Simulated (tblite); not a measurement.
# Run report: C2H6BO2, frequency calculation

System: C2H6BO2, multiplicity 2, SMILES [CH2]CB(O)O.
Method: GFN2-xTB harmonic vibrations, gas phase (tblite 0.8.0).

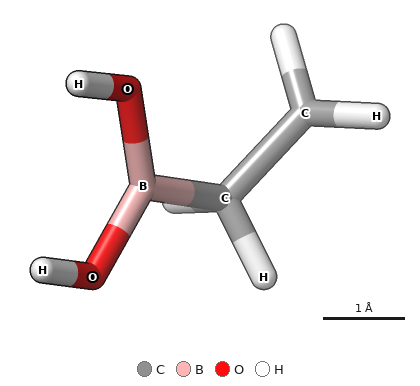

Fig. 1: The input geometry (stick view, seen at an oblique angle). Bond lengths as drawn: B–C 1.62 Å, B–O 1.35 Å, C–C 1.47 Å, C–H 1.07 to 1.09 Å and H–O 0.96 Å.

## Key numbers

```tsv
quantity	value
outcome	converged
total energy	−454.3419 eV
zero-point energy	51.2530 kcal/mol
hardware	1 CPU thread, shared host
peak memory	0.3 GiB
```

## The input
```
{"job": {"kind": "ir", "xc": "GFN2-xTB", "basis": "xTB"}, "charge": 0, "multiplicity": 2}
C      0.622351     0.299455     0.761091
C     -0.087736    -0.377475    -0.334558
B     -1.602599     0.134788    -0.579890
O     -2.439721    -0.706318    -1.232552
O     -1.962222     1.361226    -0.144222
H      0.463759    -0.016286     1.774100
H      1.056474     1.266513     0.598631
H      0.446421    -0.223579    -1.276755
H     -0.132928    -1.453670    -0.154879
H     -3.335577    -0.405797    -1.396645
H     -2.862781     1.646376    -0.307337
```

The first line tells a small driver script what to run in tblite; the rest is the geometry in Å.

Run as:
```bash
OMP_NUM_THREADS=1 python <driver script> task.json out
```

## Log
```
mode    cm-1     km/mol
  1     -27.9      0.33
  2     179.9      3.20
  3     185.4      0.50
  4     345.4     11.70
  5     401.8     22.86
  6     453.3      6.31
  7     518.7      0.90
  8     553.4     74.68
  9     591.8    363.99
 10     725.5      4.70
 11     763.3     31.98
 12     911.7    275.08
 13     953.0     41.09
 14     965.4     17.59
 15    1143.7     13.58
 16    1192.5     53.45
 17    1206.0     37.69
 18    1226.3    204.29
 19    1284.4    446.65
 20    1405.1      9.41
 21    1456.3      3.15
 22    2936.6     33.52
 23    2964.6     33.30
 24    3128.6     30.38
 25    3168.4     50.23
 26    3575.6      4.09
 27    3587.2      1.34
ZPE 214.442  H(298)-E 234.813  G(298)-E 134.657 kJ/mol  S 335.93 J/(mol K)
```

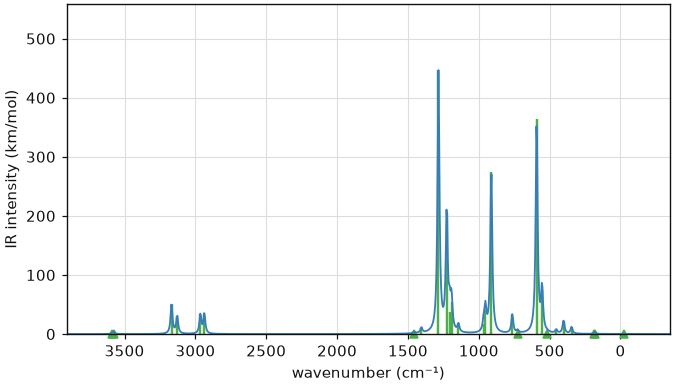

Fig. 2: Harmonic infrared spectrum, unscaled: sticks (degenerate modes added up, dark ones marked on the axis) with a Lorentzian envelope of 16 cm⁻¹ full width, scaled to the tallest stick; imaginary modes are drawn at negative wavenumbers. 27 modes from 28i to 3587 cm⁻¹, 1 imaginary beyond 8i (28i cm⁻¹): not a clean minimum; so soft a mode can be a shallow saddle, an incomplete relaxation or noise of the force constants. The strongest line is at 1284 cm⁻¹ (447 km/mol).

Time and hardware: the GFN2-xTB harmonic vibrations run behind this (11 atoms in its input) took 0.41 s on one thread of Arm Neoverse N1. The machine was shared with other jobs.
